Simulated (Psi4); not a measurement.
## Single-point calculation, with input and output: ZrHSCl$_{3}$

- system: ZrHSCl$_{3}$, SMILES [SH][Zr]([Cl])([Cl])[Cl]
- method: HF/def2-TZVP, RHF, core potentials def2 (Psi4 1.11)

The geometry comes from this level: PBE0-D4/def2-TZVP.

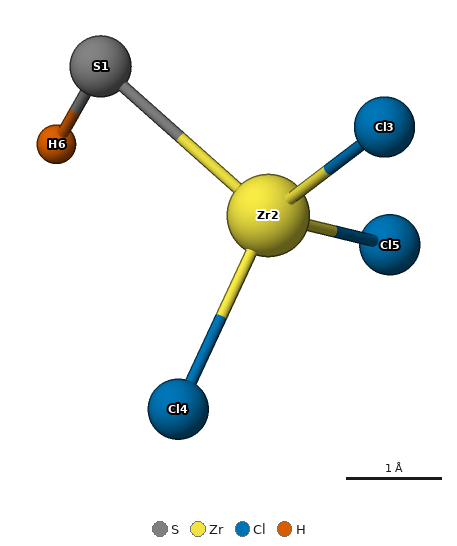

**Figure 1.** The structure (ball-and-stick view, seen at a tilt; atoms are numbered from 1 in the order of the input). Sticks mark near contacts. Bond lengths as drawn: Cl–Zr 2.32 Å, H–S 1.35 Å and S–Zr 2.41 Å.

## Input file (calc.dat)
```
memory 1600 MB

molecule {
  S     -1.764400     0.868400    -0.029200
  Zr     0.503300     0.052400     0.049100
  Cl     1.829800     1.899000     0.490400
  Cl     0.662300    -1.565900     1.709100
  Cl     1.018400    -0.934900    -1.990300
  H     -2.207300    -0.382900    -0.275200
  symmetry c1
}

set basis def2-TZVP
set scf_type df

e_tot, wfn = energy('scf', return_wfn=True)
```

Machine: 1 thread of AMD EPYC (Zen 5), 16 GiB of memory available, shared host.

Command:
```bash
psi4 -n 1 calc.dat calc.out
```

## What the program printed
```
Psi4 1.11 release

   => Loading Basis Set <=

    Name: DEF2-TZVP
    Role: ORBITAL
    Keyword: BASIS

    !!!  WARNING: ECP capability is in beta. Please check occupations closely.  !!!

         ---------------------------------------------------------
                                   SCF
                              RHF Reference
                        1 Threads,   1525 MiB Core
         ---------------------------------------------------------

  ==> Geometry <==

    Molecular point group: c1
    Full point group: C1

    Geometry (in Angstrom), charge = 0, multiplicity = 1:

       Center              X                  Y                   Z               Mass
    ------------   -----------------  -----------------  -----------------  -----------------
         S           -2.244537600523     0.819910842613    -0.075377679075    31.972071174400
         ZR           0.023162399477     0.003910842613     0.002922320925    89.904697700000
         CL           1.349662399477     1.850510842613     0.444222320925    34.968852682000
         CL           0.182162399477    -1.614389157387     1.662922320925    34.968852682000
         CL           0.538262399477    -0.983389157387    -2.036477679075    34.968852682000
         H           -2.687437600523    -0.431389157387    -0.321377679075     1.007825032230

  Running in c1 symmetry.

  Rotational constants: A =      0.03428  B =      0.03304  C =      0.03271 [cm^-1]
  Rotational constants: A =   1027.70575  B =    990.51320  C =    980.56003 [MHz]
  Nuclear repulsion =  429.823415635808374

  Charge       = 0
  Multiplicity = 1
  Electrons    = 80
  Nalpha       = 40
  Nbeta        = 40

  ==> Algorithm <==

  SCF Algorithm Type is DF.
  DIIS enabled.
  MOM disabled.
  Fractional occupation disabled.
  Guess Type is SAD.
  Energy threshold   = 1.00e-06
  Density threshold  = 1.00e-06
  Integral threshold = 1.00e-12

  ==> Primary Basis <==

  Basis Set: DEF2-TZVP
    Blend: DEF2-TZVP
    Number of shells: 70
    Number of basis functions: 194
    Number of Cartesian functions: 220
    Spherical Harmonics?: true
    Max angular momentum: 3

  Core potential: DEF2-TZVP
    Number of shells: 4
    Number of ECP primitives: 14
    Number of ECP core electrons: 28
    Max angular momentum: 3

   => Loading Basis Set <=

    Name: (DEF2-TZVP AUX)
    Role: JKFIT
    Keyword: DF_BASIS_SCF

  ==> Integral Setup <==

  DFHelper Memory: AOs need 0.215 GiB; user supplied 1.118 GiB.
  SCF_SUBTYPE=INCORE selected. In-core MEM_DF algorithm will be used.
  Using in-core AOs.

  ==> MemDFJK: Density-Fitted J/K Matrices <==

    J tasked:                   Yes
    K tasked:                   Yes
    wK tasked:                   No
    Memory [MiB]:              1144
    Algorithm:                 Core
    Schwarz Cutoff:           1E-12
    Mask sparsity (%):       9.5015
    Fitting Condition:        1E-10

   => Auxiliary Basis Set <=

  Basis Set: (DEF2-TZVP AUX)
    Blend: DEF2-UNIVERSAL-JKFIT
    Number of shells: 207
    Number of basis functions: 785
    Number of Cartesian functions: 1024
    Spherical Harmonics?: true
    Max angular momentum: 6

  Minimum eigenvalue in the overlap matrix is 5.6872865436E-03.
  Reciprocal condition number of the overlap matrix is 1.1373465663E-03.
    Using symmetric orthogonalization.

  ==> Pre-Iterations <==

  SCF Guess: Superposition of Atomic Densities via on-the-fly atomic UHF (no occupation information).

   -------------------------
    Irrep   Nso     Nmo
   -------------------------
     A        194     194
   -------------------------
    Total     194     194
   -------------------------

  ==> Iterations <==

                           Total Energy        Delta E     RMS |[F,P]|

   @DF-RHF iter SAD: -1822.99239361454329   -1.82299e+03   0.00000e+00
   @DF-RHF iter   1: -1823.33775285170918   -3.45359e-01   2.86958e-03 ADIIS/DIIS
   @DF-RHF iter   2: -1823.39904553413680   -6.12927e-02   2.29607e-03 ADIIS/DIIS
   @DF-RHF iter   3: -1823.49473959190254   -9.56941e-02   2.97021e-04 ADIIS/DIIS
   @DF-RHF iter   4: -1823.49729468178271   -2.55509e-03   8.95896e-05 DIIS
   @DF-RHF iter   5: -1823.49776157357428   -4.66892e-04   2.62869e-05 DIIS
   @DF-RHF iter   6: -1823.49781637005754   -5.47965e-05   9.39355e-06 DIIS
   @DF-RHF iter   7: -1823.49782263004113   -6.25998e-06   3.38074e-06 DIIS
   @DF-RHF iter   8: -1823.49782359112396   -9.61083e-07   1.19747e-06 DIIS
   @DF-RHF iter   9: -1823.49782372634604   -1.35222e-07   3.67605e-07 DIIS
  Energy and wave function converged.

  ==> Post-Iterations <==

    Orbital Energies [Eh]
    ---------------------

    Doubly Occupied:

       1A   -104.846125     2A   -104.841244     3A   -104.841176
       4A    -91.965371     5A    -10.576507     6A    -10.571599
       7A    -10.571532     8A     -8.972915     9A     -8.042738
      10A     -8.042199    11A     -8.042168    12A     -8.037854
      13A     -8.037788    14A     -8.037306    15A     -8.037291
      16A     -8.037239    17A     -8.037223    18A     -6.654050
      19A     -6.653224    20A     -6.652742    21A     -2.664256
      22A     -1.643354    23A     -1.641078    24A     -1.637303
      25A     -1.098493    26A     -1.086898    27A     -1.085053
      28A     -0.968040    29A     -0.569444    30A     -0.545414
      31A     -0.534797    32A     -0.533363    33A     -0.510964
      34A     -0.510235    35A     -0.501900    36A     -0.488800
      37A     -0.485672    38A     -0.473964    39A     -0.452740
      40A     -0.405302

    Virtual:

      41A      0.031520    42A      0.041717    43A      0.054556
      44A      0.056810    45A      0.058011    46A      0.063635
      47A      0.083988    48A      0.090998    49A      0.091512
      50A      0.160076    51A      0.223731    52A      0.228443
      53A      0.246185    54A      0.265569    55A      0.269422
      56A      0.270003    57A      0.282712    58A      0.292882
      59A      0.294633    60A      0.369002    61A      0.402053
      62A      0.438305    63A      0.446818    64A      0.462875
      65A      0.466786    66A      0.503744    67A      0.517075
      68A      0.527024    69A      0.537077    70A      0.540004
      71A      0.557193    72A      0.560705    73A      0.561919
      74A      0.571590    75A      0.585314    76A      0.594012
      77A      0.608882    78A      0.613231    79A      0.618049
      80A      0.629723    81A      0.635182    82A      0.642700
      83A      0.649387    84A      0.699807    85A      0.704791
      86A      0.714827    87A      0.758450    88A      0.778818
      89A      0.779000    90A      0.818797    91A      0.818922
      92A      0.844151    93A      1.009492    94A      1.010841
      95A      1.011217    96A      1.029271    97A      1.131123
      98A      1.141260    99A      1.155656   100A      1.158426
     101A      1.180866   102A      1.191092   103A      1.192307
     104A      1.202367   105A      1.217913   106A      1.224889
     107A      1.231513   108A      1.258467   109A      1.492823
     110A      1.606712   111A      1.617587   112A      1.643908
     113A      1.662227   114A      1.699632   115A      1.759721
     116A      1.785017   117A      1.858751   118A      1.861815
     119A      1.880399   120A      1.935843   121A      2.027024
     122A      2.050867   123A      2.070408   124A      2.073150
     125A      2.078829   126A      2.095727   127A      2.103927
     128A      2.120063   129A      2.124178   130A      2.132323
     131A      2.161309   132A      2.163500   133A      2.172455
     134A      2.183158   135A      2.201887   136A      2.232086
     137A      2.242939   138A      2.249611   139A      2.253666
     140A      2.256024   141A      2.262190   142A      2.366430
     143A      2.382634   144A      2.383137   145A      2.385305
     146A      2.387543   147A      2.387721   148A      2.388393
     149A      2.388690   150A      2.397066   151A      2.404467
     152A      2.408872   153A      2.423827   154A      2.438641
     155A      2.496198   156A      2.528976   157A      2.537805
     158A      2.550373   159A      2.557903   160A      2.562774
     161A      2.563229   162A      2.574031   163A      2.610823
     164A      2.614134   165A      2.615992   166A      2.622375
     167A      2.625863   168A      2.636367   169A      2.649492
     170A      2.662066   171A      2.843067   172A      2.969226
     173A      3.163610   174A      3.193499   175A      3.277662
     176A      3.279296   177A      9.557359   178A      9.635294
     179A      9.747180   180A     11.481812   181A     11.489543
     182A     11.491507   183A     11.506212   184A     11.527243
     185A     11.533063   186A     11.618118   187A     11.699374
     188A     11.700325   189A     19.511396   190A     20.307666
     191A     25.752171   192A     25.776900   193A     25.834551
     194A     72.585967

    Final Occupation by Irrep:
              A
    DOCC [    40 ]
    NA   [    40 ]
    NB   [    40 ]

  @DF-RHF Final Energy: -1823.49782372634604

   => Energetics <=

    Nuclear Repulsion Energy =            429.8234156358083737
    One-Electron Energy =               -3391.9716100071063920
    Two-Electron Energy =                1138.6503706449518631
    Total Energy =                      -1823.4978237263460414

Computation Completed

Properties will be evaluated at   0.000000,   0.000000,   0.000000 [a0]

Properties computed using the SCF density matrix

 Multipole Moments:

 ------------------------------------------------------------------------------------
     Multipole            Electronic (a.u.)      Nuclear  (a.u.)        Total (a.u.)
 ------------------------------------------------------------------------------------

 L = 1.  Multiply by 2.5417464519 to convert [e a0] to [Debye]
 Dipole X            :          5.7235400           -5.9159918           -0.1924519
 Dipole Y            :         -0.2145893            0.0577640           -0.1568252
 Dipole Z            :          0.5072769           -0.5499374           -0.0426604
 Magnitude           :                                                    0.2518964

 ------------------------------------------------------------------------------------

	total time  =          4 seconds =       0.07 minutes

    Psi4 run time: 0:00:04.11
```

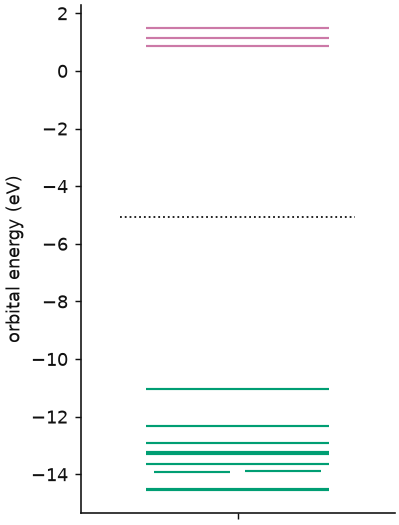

**Figure 2.** Orbital energies near the frontier; the dotted line parts filled from empty levels, and levels within 0.02 eV of each other stand side by side. Highest filled −11.03 eV, lowest empty 0.86 eV, 11.89 eV apart.

## Results in brief

```csv
quantity,value
outcome,converged
total energy,−1823.497824 hartree
basis functions,194
HOMO,−11.03 eV
LUMO,0.86 eV
dipole moment,0.64 D
wall time,5.1 s
peak memory,0.48 GiB
```
